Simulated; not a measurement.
# Co on Be(0001): molecular dynamics

The plan is to see how the atoms of the slab or sheet move when hot. The start is relaxed first. Runs: 60 steps of 1 fs under a Langevin thermostat at 300 K; 70 steps of 1 fs under a Langevin thermostat at 450 K. The slab cell is 2×2, 4 layers thick, and the adsorbate is set down on it by hand.

Program: an electronic-structure code. Level of theory: DFT LDA, plane waves, PAW, scalar-relativistic, collinear spin. These are calculated values, not measurements.

**1. The system as given**

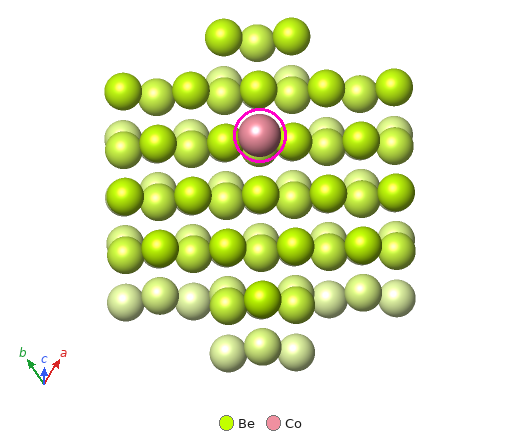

Start, viewed from above, slightly tilted; beryllium green, cobalt pink. Each atom of the cell is drawn once, at one copy chosen for all pictures, so bonds across the cell's faces may be missing, with copies of the slab's atoms added to fill out the patch; deeper layers are paler. Ringed: Co17.

Its coordinates follow in the input file.

**2. Relaxing the start**

Input file input.yaml:

```yaml
accuracy: low
crystal:
  lattice:
    - [4.58, 0.0, 0.0]
    - [2.29, 3.966396, 0.0]
    - [0.0, 0.0, 17.382645]
  atoms:
    - { symbol: Be, position: [-0.1666667, 0.3333333, 0.0575286] }
    - { symbol: Be, position: [0.3333333, 0.3333333, 0.0575286] }
    - { symbol: Be, position: [-0.1666667, 0.8333333, 0.0575286] }
    - { symbol: Be, position: [0.3333333, 0.8333333, 0.0575286] }
    - { symbol: Be, position: [0.0, 0.0, 0.1607474] }
    - { symbol: Be, position: [0.5, 0.0, 0.1607474] }
    - { symbol: Be, position: [0.0, 0.5, 0.1607474] }
    - { symbol: Be, position: [0.5, 0.5, 0.1607474] }
    - { symbol: Be, position: [-0.1666667, 0.3333333, 0.2639662] }
    - { symbol: Be, position: [0.3333333, 0.3333333, 0.2639662] }
    - { symbol: Be, position: [-0.1666667, 0.8333333, 0.2639662] }
    - { symbol: Be, position: [0.3333333, 0.8333333, 0.2639662] }
    - { symbol: Be, position: [0.0, 0.0, 0.3671849] }
    - { symbol: Be, position: [0.5, 0.0, 0.3671849] }
    - { symbol: Be, position: [0.0, 0.5, 0.3671849] }
    - { symbol: Be, position: [0.5, 0.5, 0.3671849] }
    - { symbol: Co, position: [0.1601283, 0.6658755, 0.4753388], spin: 1.0 }
magnetization:
  spin_polarized: true
basis:
  ecutwfc: 420.0
kpoints:
  mp_grid: { grid: [3, 3, 1] }
hamiltonian:
  xc: lda
scf:
  occupations: { method: fermi_dirac, width: 0.1 }
  lower_state_search: "off"
relax:
  f_tol: 0.08
  max_steps: 25
  adjacent_minimum: "off"
  constraints: [{ sites: [0, 1, 2, 3] }]
output:
  write_density: true
  write_potential: true
  elf: true
  volumetric_format: npy
```

Started as:

```console
$ dft run input.yaml --threads 1 --pin off --max-ram 3072MiB --backend cpu --events-out ev --progress --plain --runs-dir out
```

The log of the run, shortened:

```text
Warning: RAYON_NUM_THREADS=1 ignored (pool sized by the plan → 1); use --threads N
[...]
Pseudopotentials: kind: paw
Pseudopotential: Be, paw, valence charge 2, recommended cutoff 420 eV (normal), Be.paw
Pseudopotential: Co, paw, valence charge 17, recommended cutoff 420 eV (normal), Co.paw
Functional definition: SPW92
[...]
Crystal: 17 atoms, lattice volume = 315.775 Å³
Basis set: ecut = 420 eV, 6197 PW (Γ)
Bands: 42, of which v1, the nominal top of the filled ones, is band 25 counted from 1 (24 counted from 0)
Symmetry: 1 space group operations
Space group: P1 (ITA 1), of the structure as read, at distance tolerance 6.8e-5 Å
Magnetic group: BNS 1.1 (UNI 1), of the structure as read, at distance tolerance 6.8e-5 Å
[...]
spin-set hold released at iteration 15 (site moments contracting): the magnetisation degrees of freedom join the quasi-Newton model from the next iteration; the mixer history was flushed
[...]
SCF iter  23: F=-6466.597807 eV  HF=-6466.597808 eV  |F-HF|=1.34e-8  |Δ(HF+E_count)|=   3.83e-8  Δρ=3.11e-6 (↑5.45e-7 ↓3.11e-6)  dr2=1.79e-8  dr2_m=6.20e-9  M=2.050 μB ∫|m|=2.244 μB  ethr=6.92e-9  ⟨swp⟩=9.2  Hψ=2645  notcnv=0
[...]
relax step   1: F+E_penalty+E_count = -6466.59780749 eV  Δ(F+E_penalty+E_count) = +0.000e0 eV  max|allowed force component| = 2.624e0 eV/Å  Δτ_max = 0.0000 Å  (23 SCF iters, dr2 threshold 1.00e-4 eV, accepted)
[...]
Starting moments: Σ|m| = 1 μB on 1 of 17 sites; this step starts from the density that it was given
[...]
spin=Collinear: LDOS preconditioning applied to the charge; magnetization (m = ρ↑ − ρ↓) channel mixes plain (no charge-response kernel on spin).
```

**3. The log goes on: start relaxed**

The log, continued:

```text
relax step   2: F+E_penalty+E_count = -6467.04736538 eV  Δ(F+E_penalty+E_count) = -4.496e-1 eV  max|allowed force component| = 1.812e0 eV/Å  Δτ_max = 0.1901 Å  (9 SCF iters, dr2 threshold 1.00e-4 eV, accepted)
preconditioner: auto → LDOS  [metal: Δε(μ)=0.055 eV  Ē_g=7.216 eV  σ=0.100 eV  W_gap=0.14  n_scr=52 (ndim 8)  ℏωp=13.4 eV  f_vac=0.413  D(μ)=4.28/eV (n_scr^D=8)]
spin=Collinear: LDOS preconditioning applied to the charge; magnetization (m = ρ↑ − ρ↓) channel mixes plain (no charge-response kernel on spin).
relax step   3: F+E_penalty+E_count = -6467.27974207 eV  Δ(F+E_penalty+E_count) = -2.324e-1 eV  max|allowed force component| = 1.141e0 eV/Å  Δτ_max = 0.2000 Å  (9 SCF iters, dr2 threshold 1.00e-4 eV, accepted)
preconditioner: auto → LDOS  [metal: Δε(μ)=0.055 eV  Ē_g=7.297 eV  σ=0.100 eV  W_gap=0.14  n_scr=52 (ndim 8)  ℏωp=13.4 eV  f_vac=0.419  D(μ)=4.41/eV (n_scr^D=14)]
spin=Collinear: LDOS preconditioning applied to the charge; magnetization (m = ρ↑ − ρ↓) channel mixes plain (no charge-response kernel on spin).
relax step   4: F+E_penalty+E_count = -6467.36706349 eV  Δ(F+E_penalty+E_count) = -8.732e-2 eV  max|allowed force component| = 2.660e-1 eV/Å  Δτ_max = 0.1874 Å  (8 SCF iters, dr2 threshold 1.00e-4 eV, accepted)
preconditioner: auto → LDOS  [metal: Δε(μ)=0.100 eV  Ē_g=7.282 eV  σ=0.100 eV  W_gap=0.24  n_scr=52 (ndim 8)  ℏωp=13.4 eV  f_vac=0.414  D(μ)=4.74/eV (n_scr^D=26)]
spin=Collinear: LDOS preconditioning applied to the charge; magnetization (m = ρ↑ − ρ↓) channel mixes plain (no charge-response kernel on spin).
relax step   5: F+E_penalty+E_count = -6467.37035195 eV  Δ(F+E_penalty+E_count) = -3.288e-3 eV  max|allowed force component| = 7.824e-2 eV/Å  Δτ_max = 0.0282 Å  (10 SCF iters, accepted)
NSCF: frozen V_eff on 5 k-points
the band table was solved once a step of the walk had ended and its energy, with any forces and stress, was formed, with the checks that follow a solve (2979 applications of the Hamiltonian). They found nothing against the state; the energy, forces and stress were not computed again (output.eigenvalues in the input reference)
WARN: The output density's exchange-correlation potential varies sharply where the density is thin. Do not read a vacuum level from v_tot or v_xc, or from such a field of the output density. On a cell that repeats whose density bears no net charge and no dipole along the vacuum's axis use v_es (v_loc + v_h of the components); under efield.dipole_correction with no amplitude use v_es + v_field, which holds any external_charges[].barrier, or the levels of the report's work_function block, which leave it out; under a non-zero efield.amplitude the vacuum is tilted and has no level; on a cell that repeats and bears such a dipole with no correction it is tilted too, and efield.dipole_correction with no amplitude gives each side of its ramp a level where efield: is served; in a cell that repeats whose density bears a net charge (total_charge, or a fill off its count) it is curved and has none; of a slab under crystal.periodic whose density bears no net charge use v_es, which has a level on each side, short of where the two are joined; of another it falls or rises all the way out and has none; of a slab beside external_charges read slab_vacuum_level instead, which it has where they leave it neutral. The grid or the basis barely resolves most such structure, and the values can differ between equally converged runs; as a rule a tighter scf.convergence.dr2_threshold does not remove it. Where the density itself ripples (under the LDA too) a higher basis.ecutwfc lessens it. The files hold the spikes' plane waves up to the density's cutoff. Files: v_tot_of_output_density and the like, and their columns of v_z.tsv (output.write_potential); v_xc_of_output_density and the like, and their columns of v_comp_z.tsv (output.write_potential_components). Measured: with its Gaussian average of σ = 0.25 Å subtracted twice, the exchange-correlation potential is over 0.1 eV at 122 of the grid points where the equally averaged density (valence and model cores) is under 1e-3 e/Å³, and 0.185 eV at the most among them, at an averaged density of 7.7e-6 e/Å³. The input density's (outcome.potential() and, of a run that writes arrays, v_tot and v_xc) is over 0.1 eV, so measured, at 123 points of its own thin density, 0.185 eV at the most. See output.write_potential in the manual, Limitations
Magnetization: 1.7806 μB (25.3903 up, 23.6097 down)
Absolute magnetization: 1.9472 μB (∫|ρ↑−ρ↓|, with the PAW one-centre terms)
Spin contamination: 0.1315 ħ² per cell (⟨S²⟩ above its minimum at these occupations)
Per-site moments (μB) at R_I (Å): [(-0.004737359327764087, 0.9128587715815206), (0.0010525679775862874, 0.914174125020471), (0.0010503159411032802, 0.91423331162159), (0.0010565601957393557, 0.9141716650347957), (0.007183399646139574, 0.8909151640451141), (0.006930896639592706, 0.8835144861337295), (0.007097652410909402, 0.8911069724093283), (0.007263531772037968, 0.8910089395805454), (0.009251281910282731, 0.8808739322642721), (0.020028967904302013, 0.8836528515065064), (0.020153339292308264, 0.8835144861337295), (0.019883519763153192, 0.8838229994966967), (0.0014137681922891379, 0.8330609739721907), (0.032613802820902045, 0.9526243382090027), (0.0011304455687741655, 0.8309918301421921), (0.0016635227574184326, 0.8348662787346539), (1.3283715149261686, 0.8309918301421921)]
Free energy (F): -6467.370352 eV
Harris-Foulkes:  -6467.370352 eV  (|F-HF|=2.52e-8)
Internal energy: -6467.206484 eV  (E = F + TS)
E sigma→0 (E₀):  -6467.288418 eV
Entropy (-TS):   -0.163868 eV (-9.639 meV/atom)
Fermi energy:    1.147397 eV
--- Per-component energies (eV) ---
[...]
  E_band       = -617.439070
  E_kinetic    = 779.020441
  E_local      = -13568.636192  (includes V_loc(G=0)·N_el)
  E_nonlocal   = 546.996701
  E_hartree    = 6340.338425
  E_xc         = -461.655030
  E_vxc        = -525.269781  (∫ρ·V_xc dr)
  E_paw        = -2343.336452  (= ΣΔE_a)
  E_vpaw       = -530.212745  (= ΣTr[D̂ρ^β])
  E_aug_tail   = 0.000028  (compensation charges beyond the density's cutoff)
  E_ewald      = 2239.162751
  E_core_change = 0.902845  (= ΣΔE_core)
  E_smearing   = -0.163868  (= −TS)
  E_closure    = -0.000000  (closes the sum)
  Σ components = -6467.370352   (vs F -6467.370352, Δ=0.00e0)
--- Forces (eV/Å), atoms counted from 1 ---
  atom   1  Be    -0.00085790    -0.00006480     0.05927431
  atom   2  Be     0.00044572    -0.04142825    -0.01748396
  atom   3  Be    -0.03577576     0.02094756    -0.01851326
  atom   4  Be     0.03589766     0.02050361    -0.01628750
  atom   5  Be     0.00002837     0.01820141     0.00228399
  atom   6  Be     0.00017034     0.00002921    -0.00850722
  atom   7  Be    -0.01582699    -0.00914331     0.00248887
  atom   8  Be     0.01573942    -0.00906098     0.00216626
  atom   9  Be     0.00071323     0.00007940    -0.03524409
  atom  10  Be    -0.00043615    -0.00995185    -0.01089544
  atom  11  Be    -0.00893521     0.00490768    -0.01076535
  atom  12  Be     0.00825155     0.00501826    -0.01101014
  atom  13  Be    -0.00004949    -0.07823655     0.01236695
  atom  14  Be    -0.00061208    -0.00013585     0.02165375
  atom  15  Be     0.06721109     0.03885488     0.01220204
  atom  16  Be    -0.06797920     0.03924339     0.01255560
  atom  17  Co     0.00202512     0.00024420     0.00349024
  max |Σ_I F_I| component: 2.25e-4 eV/Å
--- Band table (eV; the first three rows and the last of 10) ---
  k-point 0 ↑: bands = ["-93.1807", "-56.9388", "-56.9085", "-56.9082", "-8.9420", "-7.6164", "-5.5782", "-3.1028", "-2.9385", "-2.9273", "-2.9267", "-2.1622", "-2.0534", "-2.0441", "-1.6427", "-1.6403", "-1.4296", "-1.4012", "-0.9041", "-0.9034", "-0.9027", "-0.7718", "-0.7597", "0.1219", "0.2110", "0.2191", "2.3183", "3.8084", "3.9331", "3.9369", "4.0448", "4.0456", "4.0598", "4.9049", "5.2815", "5.2898", "6.0756", "6.0782", "6.1009", "6.1316", "6.3937", "6.6890"]
  k-point 1 ↑: bands = ["-93.1807", "-56.9387", "-56.9085", "-56.9082", "-8.1720", "-6.8373", "-5.8797", "-4.8026", "-4.5659", "-3.6241", "-3.6007", "-2.7010", "-2.5132", "-2.4213", "-2.1757", "-1.2953", "-1.1426", "-0.8357", "-0.6043", "-0.5819", "-0.4578", "0.0213", "0.1362", "0.4674", "0.9126", "1.0091", "2.3642", "3.1736", "3.9027", "4.2001", "4.4295", "4.4344", "4.9436", "5.2551", "5.3320", "5.6628", "5.9471", "6.0679", "6.4975", "6.9033", "7.0342", "7.1285"]
  k-point 2 ↑: bands = ["-93.1807", "-56.9387", "-56.9085", "-56.9082", "-8.1720", "-6.8373", "-5.8796", "-4.8022", "-4.5663", "-3.6247", "-3.6003", "-2.7026", "-2.5140", "-2.4186", "-2.1755", "-1.2949", "-1.1422", "-0.8323", "-0.6036", "-0.5861", "-0.4582", "0.0195", "0.1369", "0.4671", "0.9101", "1.0108", "2.3651", "3.1720", "3.8997", "4.2009", "4.4321", "4.4350", "4.9445", "5.2550", "5.3321", "5.6632", "5.9480", "6.0665", "6.5040", "6.9040", "7.0369", "7.1256"]
  k-point 4 ↓: bands = ["-91.6168", "-55.4765", "-55.3589", "-55.3577", "-6.6089", "-6.5870", "-6.5505", "-5.2983", "-5.2417", "-5.2210", "-3.3307", "-3.2198", "-3.1515", "-0.8487", "-0.6709", "-0.4401", "-0.3491", "0.1184", "0.2851", "0.4296", "0.5981", "0.6316", "0.7999", "1.2052", "1.4851", "1.6560", "1.7412", "1.7478", "1.7613", "2.4750", "3.8533", "4.2230", "5.4216", "5.6779", "6.8333", "6.9028", "7.2399", "7.3120", "8.1461", "8.2002", "8.5465", "8.6773"]
--- Relaxed structure (5 steps of the walk, 5 accepted, 0 SCFs on fresh bases) ---
  F+E_penalty+E_count = -6467.37035195 eV   max|allowed force component| = 7.824e-2 eV/Å
  atoms:
    - { symbol: Be, position: [-0.16666670000000003, 0.3333333, 0.05752859999999999] }
    - { symbol: Be, position: [0.33333329999999994, 0.3333333, 0.05752859999999999] }
    - { symbol: Be, position: [-0.16666669999999997, 0.8333333, 0.05752859999999999] }
    - { symbol: Be, position: [0.33333330000000005, 0.8333333, 0.05752859999999999] }
    - { symbol: Be, position: [-0.0003515077874107431, 0.0008322060177746327, 0.15978882667543842] }
    - { symbol: Be, position: [0.49996235299385644, -3.2786191530181525e-6, 0.1600563869176315] }
    - { symbol: Be, position: [-0.00042868122864053726, 0.4995106582545173, 0.1597761186542176] }
    - { symbol: Be, position: [0.5007598875150157, 0.49965434537809256, 0.15979920260346392] }
    - { symbol: Be, position: [-0.16705257909351076, 0.33330824474978066, 0.25826659457829443] }
    - { symbol: Be, position: [0.3353336655685486, 0.3295406416212899, 0.2576934844454973] }
    - { symbol: Be, position: [-0.1703114935632794, 0.8352115356339208, 0.25763708123516116] }
    - { symbol: Be, position: [0.33536239757540987, 0.8352659998463945, 0.257760879449259] }
    - { symbol: Be, position: [-0.006455365363567558, 0.013285806690695918, 0.3574232814060695] }
    - { symbol: Be, position: [0.5005894158999491, 3.1953953072904015e-5, 0.3751725956216766] }
    - { symbol: Be, position: [-0.006869717758990729, 0.4929591663991964, 0.35708934045232654] }
    - { symbol: Be, position: [0.5127300810032964, 0.49373701370059736, 0.35770611068892455] }
    - { symbol: Co, position: [0.16297280132754094, 0.6664893320726637, 0.44248263738981763] }
```

Run time: 90 s. Hardware: 1 thread of Arm Neoverse V1, shared host; peak memory 0.51 GiB.

The steps of the relaxation:

```csv
step,energy from step 1 (eV/cell),largest force component (eV/Å)
1,0.0000,2.6245
2,-0.4496,1.8123
3,-0.6819,1.1409
4,-0.7693,0.2660
5,-0.7725,0.0782
```

Step 1 is the start. 4 atoms are held fixed.

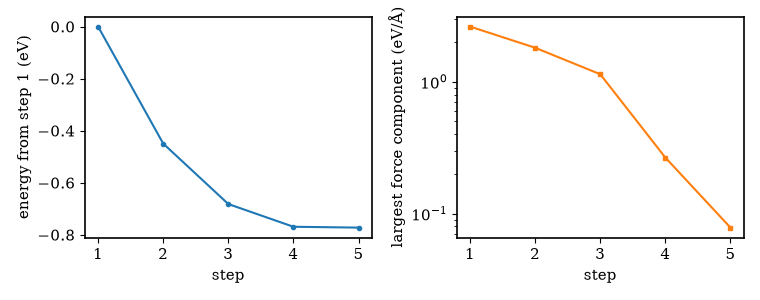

Energy and largest force along the relaxation.

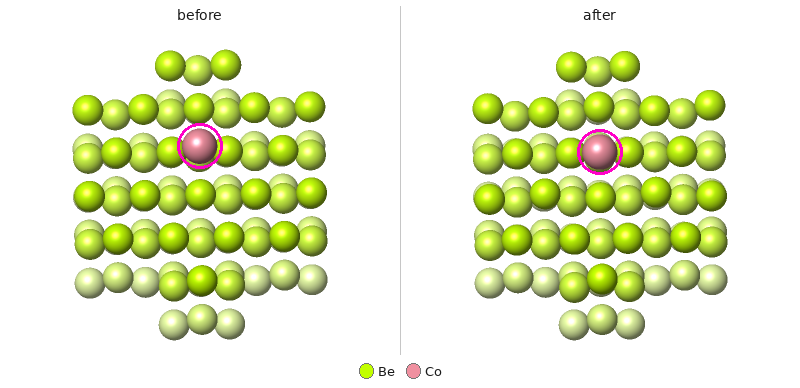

The structure before (left) and after (right), drawn at the same scale. Each atom of the cell is drawn once, at one copy chosen for all pictures, so bonds across the cell's faces may be missing, with copies of the slab's atoms added to fill out the patch; deeper layers are paler.

The atom that moved most is Co17, by 0.57 Å.

**4. Run 1**

60 steps of 1 fs under a Langevin thermostat at 300 K, from the relaxed start.

Input file input.yaml:

```yaml
accuracy: low
crystal:
  lattice:
    - [4.58, 0.0, 0.0]
    - [2.29, 3.966396, 0.0]
    - [0.0, 0.0, 17.382645]
  atoms:
    - { symbol: Be, position: [-0.1666667, 0.3333333, 0.0575286] }
    - { symbol: Be, position: [0.3333333, 0.3333333, 0.0575286] }
    - { symbol: Be, position: [-0.1666667, 0.8333333, 0.0575286] }
    - { symbol: Be, position: [0.3333333, 0.8333333, 0.0575286] }
    - { symbol: Be, position: [-0.00035151, 0.00083221, 0.15978883] }
    - { symbol: Be, position: [0.49996235, -3.28e-06, 0.16005639] }
    - { symbol: Be, position: [-0.00042868, 0.49951066, 0.15977612] }
    - { symbol: Be, position: [0.50075989, 0.49965435, 0.1597992] }
    - { symbol: Be, position: [-0.16705258, 0.33330824, 0.25826659] }
    - { symbol: Be, position: [0.33533367, 0.32954064, 0.25769348] }
    - { symbol: Be, position: [-0.17031149, 0.83521154, 0.25763708] }
    - { symbol: Be, position: [0.3353624, 0.835266, 0.25776088] }
    - { symbol: Be, position: [-0.00645537, 0.01328581, 0.35742328] }
    - { symbol: Be, position: [0.50058942, 3.195e-05, 0.3751726] }
    - { symbol: Be, position: [-0.00686972, 0.49295917, 0.35708934] }
    - { symbol: Be, position: [0.51273008, 0.49373701, 0.35770611] }
    - { symbol: Co, position: [0.1629728, 0.66648933, 0.44248264], spin: 1.33 }
magnetization:
  spin_polarized: true
basis:
  ecutwfc: 420.0
kpoints:
  mp_grid: { grid: [3, 3, 1] }
hamiltonian:
  xc: lda
scf:
  occupations: { method: fermi_dirac, width: 0.1 }
  lower_state_search: "off"
md:
  timestep: 1
  n_steps: 60
  ensemble: nvt_langevin
  temperature: 300.0
  initial_velocities: maxwell_boltzmann
  seed: 456582
  friction: 0.02
  constraints: [{ sites: [0, 1, 2, 3] }]
```

Started as:

```console
$ dft run input.yaml --threads 1 --pin off --max-ram 3072MiB --backend cpu --events-out ev --progress --plain --runs-dir out
```

The log of the run, shortened:

```text
Warning: md: disabling space-group detection — thermal motion breaks the input geometry's symmetry, so no spatial operation reduces the k-mesh or symmetrises the density; time reversal is kept, so that k and −k are solved as one point where they differ and the mesh holds both, and exact [...]
Warning: RAYON_NUM_THREADS=1 ignored (pool sized by the plan → 1); use --threads N
[...]
Pseudopotentials: kind: paw
Pseudopotential: Be, paw, valence charge 2, recommended cutoff 420 eV (normal), Be.paw
Pseudopotential: Co, paw, valence charge 17, recommended cutoff 420 eV (normal), Co.paw
[...]
spin-set hold released at iteration 9 (site moments contracting): the magnetisation degrees of freedom join the quasi-Newton model from the next iteration; the mixer history was flushed
[...]
SCF iter  21: F=-6467.370352 eV  HF=-6467.370352 eV  |F-HF|=2.55e-11  |Δ(HF+E_count)|=  1.05e-10  Δρ=5.18e-8 (↑2.48e-8 ↓5.18e-8)  dr2=1.86e-11  dr2_m=8.09e-13  M=1.781 μB ∫|m|=1.945 μB  ethr=4.26e-12  ⟨swp⟩=1.1  Hψ=827  notcnv=0
[...]
md step     0: t =     0.00 fs  T =   300.0 K  F+E_penalty+E_count = -6467.37035198 eV  E_kin = 0.504114 eV  (21 SCF iters)
[...]
Starting moments: Σ|m| = 1.33 μB on 1 of 17 sites; this step starts from the density that it was given
```

**5. More of the same log: dynamics from the start**

Output, continued, shortened:

```text
[...]
spin=Collinear: LDOS preconditioning applied to the charge; magnetization (m = ρ↑ − ρ↓) channel mixes plain (no charge-response kernel on spin).
md step     1: t =     1.00 fs  T =   283.9 K  F+E_penalty+E_count = -6467.36669229 eV  E_kin = 0.477119 eV  (8 SCF iters)
[...]
md step    16: t =    16.00 fs  T =   109.5 K  F+E_penalty+E_count = -6467.09347807 eV  E_kin = 0.183965 eV  (8 SCF iters)
[...]
  atom   3  Be    -0.10392341    -0.01220797    -0.19287253
  atom   4  Be    -0.15439504     0.09137343    -0.17164531
  atom   5  Be     0.39412018    -0.73130935     0.37660134
  atom   6  Be     0.08207484     0.12212482     0.58475147
  atom   7  Be     0.55511081     0.40082459    -0.11852080
  atom   8  Be     0.45586317    -0.13324893    -0.61307193
[...]
--- MD trajectory: 60 steps, t = 0.0 → 60.0 fs ---
  final state: T = 193.0 K   F+E_penalty+E_count = -6466.94119835 eV   E_kin = 0.324291 eV
```

Run time: 12 min. Hardware: 1 thread of Arm Neoverse V1, shared host; peak memory 0.5 GiB.

(Part 1 of 3 ends here.)
